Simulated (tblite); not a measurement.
# Run report: C₂H₈NSi, geometry relaxation

System: C₂H₈NSi, multiplicity 2.
Method: GFN2-xTB geometry optimisation, gas phase (tblite 0.8.0).

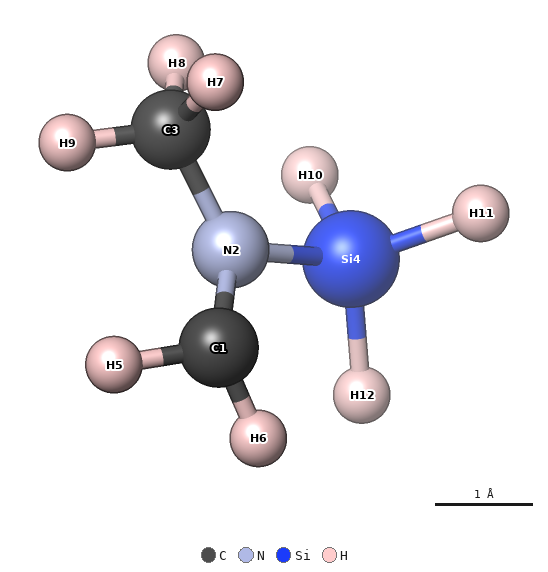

*The starting structure (ball-and-stick view, seen at a tilt; atoms are numbered from 1 in the order of the input).*

Bond lengths as drawn: C–H 1.08 to 1.13 Å, C–N 1.42 to 1.43 Å, H–Si 1.48 to 1.52 Å and N–Si 1.74 Å.

Input:
```
{"job": {"kind": "relax", "xc": "GFN2-xTB", "basis": "xTB"}, "charge": 0, "multiplicity": 2}
C     -0.258900     1.440700     0.192900
N     -0.054900     0.035900     0.254100
C     -1.227600    -0.776100     0.275700
Si     1.480400    -0.645900    -0.198300
H     -0.931600     1.779400     1.036300
H      0.661500     1.998800     0.273700
H     -1.826700    -0.667500    -0.678600
H     -0.994700    -1.825500     0.413900
H     -1.905500    -0.479000     1.100200
H      1.576200    -2.017500     0.451300
H      1.692700    -0.840200    -1.663600
H      2.553300     0.237000     0.323700
```

The first line tells a small driver script what to run in tblite; the rest is the geometry in Å.

Machine: 1 CPU thread, shared host.

Launched with:
```bash
OMP_NUM_THREADS=1 python <driver script> task.json out
```

Output:
```
step      E/eV     max force
  0    -352.38330    2.485
  1    -352.52967    1.366
  2    -352.59517    0.808
  3    -352.63681    0.572
  4    -352.66250    0.292
  5    -352.66919    0.224
  6    -352.67532    0.225
  7    -352.67937    0.162
  8    -352.68157    0.134
  9    -352.68326    0.124
 10    -352.68553    0.146
 11    -352.68817    0.155
 12    -352.69066    0.153
 13    -352.69259    0.097
 14    -352.69430    0.119
 15    -352.69605    0.121
 16    -352.69766    0.102
 17    -352.69889    0.097
 18    -352.69993    0.108
 19    -352.70115    0.102
 20    -352.70260    0.129
 21    -352.70387    0.094
 22    -352.70475    0.074
 23    -352.70545    0.077
 24    -352.70615    0.087
 25    -352.70684    0.077
 26    -352.70740    0.055
 27    -352.70781    0.053
 28    -352.70819    0.066
 29    -352.70855    0.072
 30    -352.70887    0.065
 31    -352.70908    0.051
 32    -352.70928    0.044
 33    -352.70948    0.059
 34    -352.70971    0.046
 35    -352.70987    0.032
 36    -352.70999    0.033
 37    -352.71013    0.042
 38    -352.71027    0.040
 39    -352.71036    0.021
 40    -352.71042    0.019
 41    -352.71047    0.025
 42    -352.71057    0.046
 43    -352.71074    0.061
 44    -352.71097    0.055
 45    -352.71117    0.032
 46    -352.71129    0.025
 47    -352.71140    0.034
 48    -352.71154    0.046
 49    -352.71170    0.042
 50    -352.71184    0.035
 51    -352.71196    0.031
 52    -352.71209    0.034
 53    -352.71230    0.047
 54    -352.71256    0.051
 55    -352.71280    0.038
 56    -352.71299    0.038
 57    -352.71322    0.049
 58    -352.71364    0.067
 59    -352.71440    0.078
 60    -352.71523    0.072
 61    -352.71565    0.072
 62    -352.71580    0.045
 63    -352.71600    0.038
 64    -352.71610    0.034
 65    -352.71635    0.013
 66    -352.71640    0.018
 67    -352.71646    0.022
 68    -352.71649    0.021
 69    -352.71653    0.014
 70    -352.71656    0.015
 71    -352.71658    0.010
```

Trajectory as extended XYZ (Å, eV, eV/Å), 9 of the 72 frames kept, from step=0 to step=71:
```
12
Properties=species:S:1:pos:R:3:forces:R:3 step=0 energy=-352.38330
C    -0.2589    1.4407    0.1929   -0.2340  -1.0970   2.2170
N    -0.0549    0.0359    0.2541    0.3440   1.3630  -0.5450
C    -1.2276   -0.7761    0.2757   -1.2930   0.2440  -0.3330
Si    1.4804   -0.6459   -0.1983    0.6070  -0.6570   0.0420
H    -0.9316    1.7794    1.0363    0.1360  -0.3300  -1.2640
H     0.6615    1.9988    0.2737    0.1370  -0.0380  -0.4940
H    -1.8267   -0.6675   -0.6786    0.5580  -0.1290   0.7740
H    -0.9947   -1.8255    0.4139    0.1970  -0.0670  -0.0690
H    -1.9055   -0.4790    1.1002    0.2890   0.0330  -0.2730
H     1.5762   -2.0175    0.4513   -0.1950   0.7600  -0.3060
H     1.6927   -0.8402   -1.6636   -0.1500   0.0980   0.3610
H     2.5533    0.2370    0.3237   -0.3950  -0.1810  -0.1110
12
Properties=species:S:1:pos:R:3:forces:R:3 step=9 energy=-352.68326
C    -0.1949    1.3904    0.3688   -0.0110  -0.0600  -0.0770
N    -0.0296    0.0356    0.2301    0.0710  -0.0700   0.0020
C    -1.2332   -0.7634    0.2694    0.0940   0.0360   0.0410
Si    1.4974   -0.6698   -0.2038    0.0250  -0.0250  -0.0040
H    -1.0216    1.7477    0.9520   -0.0440   0.0310  -0.0530
H     0.6716    2.0019    0.2164   -0.0670   0.0440   0.0940
H    -1.8092   -0.6679   -0.6580    0.0630   0.0220   0.0280
H    -0.9717   -1.8121    0.4062   -0.0320   0.0470   0.0050
H    -1.8700   -0.4408    1.0958   -0.0010  -0.0070   0.0120
H     1.5316   -1.9865    0.4407   -0.0470   0.0140  -0.0510
H     1.6753   -0.8314   -1.6592   -0.0080   0.0060   0.0310
H     2.5186    0.2362    0.3229   -0.0420  -0.0380  -0.0290
12
Properties=species:S:1:pos:R:3:forces:R:3 step=18 energy=-352.69993
C    -0.2016    1.3876    0.3551   -0.0070  -0.0240   0.0130
N    -0.0009    0.0349    0.2645    0.0250  -0.0230   0.0320
C    -1.2068   -0.7576    0.2944    0.0370   0.0440  -0.0150
Si    1.5033   -0.6841   -0.2128    0.0210   0.0310  -0.0200
H    -1.0891    1.7250    0.8557   -0.0220   0.0660  -0.0430
H     0.6508    2.0324    0.2845   -0.0040  -0.0370   0.0300
H    -1.7560   -0.6370   -0.6433   -0.0880  -0.0620   0.0070
H    -0.9678   -1.8124    0.4261    0.0050   0.0790   0.0090
H    -1.8472   -0.4255    1.1146   -0.0170  -0.0460  -0.0090
H     1.4831   -2.0129    0.4014    0.0120  -0.0030  -0.0150
H     1.6748   -0.8318   -1.6702    0.0030   0.0100   0.0160
H     2.5218    0.2214    0.3113    0.0350  -0.0360  -0.0040
12
Properties=species:S:1:pos:R:3:forces:R:3 step=27 energy=-352.70781
C    -0.2004    1.3918    0.3616   -0.0200   0.0120   0.0080
N     0.0011    0.0382    0.2830    0.0080   0.0160  -0.0240
C    -1.2039   -0.7573    0.3085    0.0280   0.0240  -0.0020
Si    1.5039   -0.6798   -0.2174   -0.0150   0.0140  -0.0190
H    -1.1324    1.7530    0.7547    0.0290  -0.0300  -0.0320
H     0.6547    2.0356    0.3485    0.0190  -0.0370  -0.0010
H    -1.7665   -0.6518   -0.6246    0.0100  -0.0180   0.0010
H    -0.9494   -1.8068    0.4433   -0.0340   0.0210   0.0130
H    -1.8495   -0.4326    1.1278    0.0220  -0.0280   0.0120
H     1.4715   -2.0217    0.3652    0.0010  -0.0050   0.0150
H     1.6776   -0.8148   -1.6764   -0.0160   0.0380   0.0140
H     2.5576    0.1861    0.3072   -0.0330  -0.0070   0.0150
12
Properties=species:S:1:pos:R:3:forces:R:3 step=36 energy=-352.70999
C    -0.1941    1.3915    0.3513   -0.0090  -0.0040   0.0010
N    -0.0002    0.0367    0.2792    0.0050   0.0010   0.0060
C    -1.2037   -0.7584    0.3144    0.0170  -0.0010   0.0120
Si    1.5014   -0.6803   -0.2213   -0.0050   0.0180  -0.0120
H    -1.1371    1.7595    0.7065    0.0090  -0.0090  -0.0070
H     0.6698    2.0233    0.3733    0.0010  -0.0160  -0.0130
H    -1.7700   -0.6614   -0.6176   -0.0080   0.0000   0.0320
H    -0.9495   -1.8066    0.4563   -0.0010  -0.0080  -0.0140
H    -1.8413   -0.4377    1.1412   -0.0110   0.0210  -0.0190
H     1.4691   -2.0231    0.3585   -0.0010  -0.0120  -0.0160
H     1.6681   -0.7798   -1.6832    0.0060   0.0040   0.0200
H     2.5519    0.1763    0.3228   -0.0030   0.0060   0.0100
12
Properties=species:S:1:pos:R:3:forces:R:3 step=44 energy=-352.71097
C    -0.1898    1.3846    0.3431   -0.0180   0.0310   0.0040
N    -0.0016    0.0293    0.2829    0.0230   0.0250  -0.0010
C    -1.2066   -0.7605    0.3245    0.0060  -0.0010  -0.0020
Si    1.5026   -0.6764   -0.2205    0.0370  -0.0360   0.0200
H    -1.1361    1.7610    0.6781   -0.0060   0.0010   0.0040
H     0.6771    2.0119    0.3681   -0.0040  -0.0040  -0.0140
H    -1.7774   -0.6644   -0.6039   -0.0190   0.0130  -0.0080
H    -0.9558   -1.8092    0.4638   -0.0010  -0.0210   0.0210
H    -1.8395   -0.4304    1.1508   -0.0150  -0.0110   0.0060
H     1.4683   -2.0322    0.3307    0.0000   0.0160  -0.0100
H     1.6771   -0.7526   -1.6808    0.0170   0.0120  -0.0160
H     2.5461    0.1789    0.3448   -0.0210  -0.0260  -0.0050
12
Properties=species:S:1:pos:R:3:forces:R:3 step=53 energy=-352.71230
C    -0.1884    1.3791    0.3331   -0.0200   0.0250  -0.0040
N    -0.0041    0.0228    0.2818    0.0210   0.0220   0.0020
C    -1.2116   -0.7626    0.3383   -0.0020   0.0020  -0.0010
Si    1.5035   -0.6781   -0.2220    0.0410  -0.0140   0.0180
H    -1.1345    1.7652    0.6582    0.0090  -0.0150   0.0020
H     0.6784    2.0069    0.3318   -0.0110  -0.0100  -0.0070
H    -1.7913   -0.6638   -0.5839   -0.0160  -0.0130  -0.0250
H    -0.9666   -1.8119    0.4828    0.0150  -0.0180  -0.0070
H    -1.8386   -0.4291    1.1674    0.0000   0.0150   0.0280
H     1.4669   -2.0489    0.2902   -0.0220   0.0330  -0.0160
H     1.7149   -0.7031   -1.6807   -0.0110   0.0010   0.0080
H     2.5359    0.1634    0.3842   -0.0040  -0.0280   0.0020
12
Properties=species:S:1:pos:R:3:forces:R:3 step=62 energy=-352.71580
C    -0.2018    1.3737    0.2616   -0.0260   0.0040   0.0100
N    -0.0091    0.0184    0.2555   -0.0090   0.0250  -0.0150
C    -1.2112   -0.7695    0.3843    0.0050   0.0070  -0.0010
Si    1.5146   -0.6667   -0.2185    0.0160  -0.0370   0.0210
H    -1.1432    1.7627    0.5965    0.0140   0.0120  -0.0030
H     0.6577    2.0090    0.2059   -0.0100  -0.0160  -0.0010
H    -1.8364   -0.6875   -0.5100   -0.0010   0.0040  -0.0090
H    -0.9623   -1.8170    0.5360    0.0380   0.0060  -0.0080
H    -1.7962   -0.4201    1.2382    0.0040   0.0040   0.0080
H     1.3896   -2.0782    0.1352    0.0070  -0.0140  -0.0120
H     1.8155   -0.5206   -1.6544   -0.0110   0.0050   0.0340
H     2.5472    0.0357    0.5509   -0.0270  -0.0010  -0.0250
12
Properties=species:S:1:pos:R:3:forces:R:3 step=71 energy=-352.71658
C    -0.2043    1.3761    0.2557   -0.0010   0.0000   0.0000
N    -0.0119    0.0212    0.2476    0.0000   0.0030   0.0070
C    -1.2103   -0.7692    0.3858    0.0000  -0.0040  -0.0050
Si    1.5130   -0.6710   -0.2125   -0.0090   0.0010   0.0030
H    -1.1406    1.7681    0.6003    0.0030   0.0020  -0.0020
H     0.6561    2.0086    0.1901   -0.0010   0.0010  -0.0010
H    -1.8411   -0.6909   -0.5050   -0.0040   0.0060  -0.0010
H    -0.9515   -1.8146    0.5344    0.0040  -0.0040   0.0020
H    -1.7913   -0.4223    1.2438    0.0090  -0.0030  -0.0020
H     1.3852   -2.0869    0.1224    0.0010   0.0010  -0.0020
H     1.8194   -0.5069   -1.6434    0.0000  -0.0050  -0.0050
H     2.5417    0.0277    0.5622    0.0000   0.0010   0.0060
```

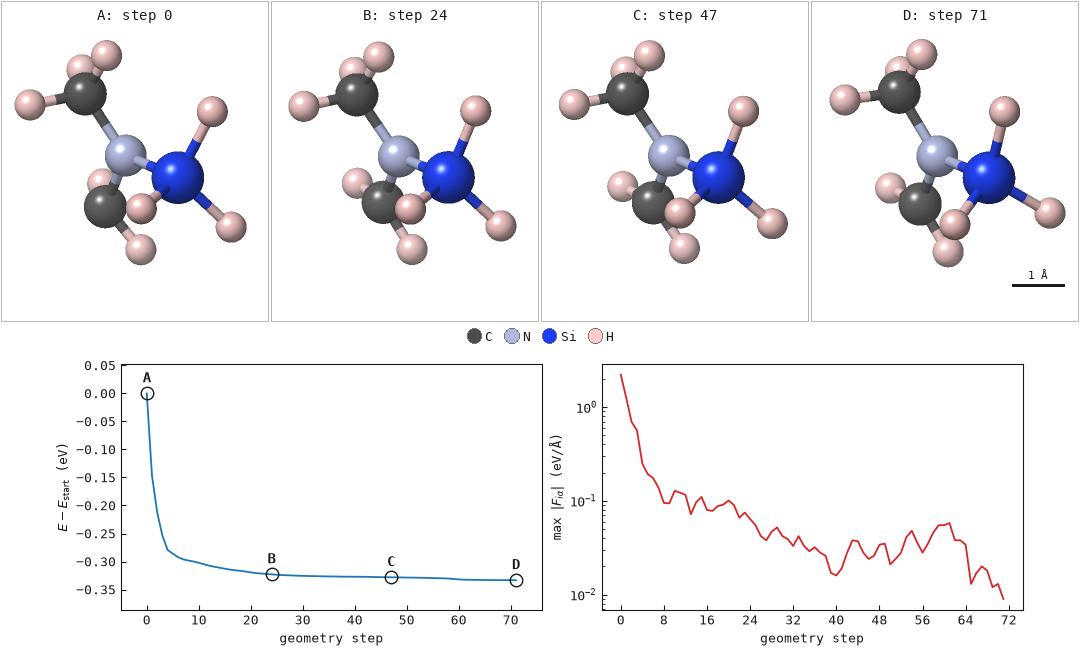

*Frames of the relaxation (ball-and-stick view, seen at a tilt) above the curves, on which the letters mark them (steps are counted from 0).*

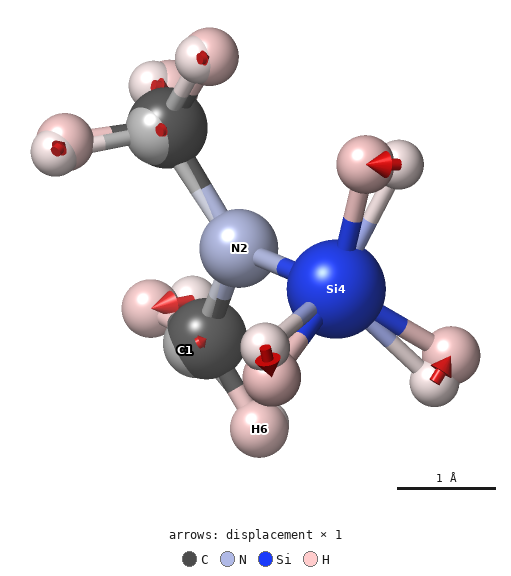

*Start (faint) and end (solid) with the displacements as red arrows, at true length (ball-and-stick view, seen at a tilt). The two geometries are laid on each other by the best rigid fit.*

The largest move after the best rigid fit is that of H5, 0.48 Å. By element the largest moves are H 0.48 Å, C 0.11 Å, N 0.05 Å, Si 0.04 Å. Among the contacts that change: Si4–H10 1.521 → 1.461 Å, C1–H5 1.131 → 1.072 Å, C1–N2 1.421 → 1.369 Å, C3–H7 1.132 → 1.094 Å. Among the angles that change: H5–C1–H6 107.3° → 120.4°, N2–C1–H5 110.5° → 119.1°, N2–C1–H6 112.7° → 118.2°. After 71 geometry steps the energy has fallen by 0.333 eV. The largest force component goes from 2.2 to 0.009 eV/Å. (Atoms are counted from 1 in the order of the input.)

Summary:

| quantity | value |
| --- | --- |
| outcome | converged |
| total energy | −352.7166 eV |
| peak memory | 0.36 GiB |

Time and hardware: the GFN2-xTB geometry optimisation behind this (12 atoms in its input) needed 0.32 s (wall time) on one thread of Arm Neoverse V1. The machine was shared, so the time is rough.
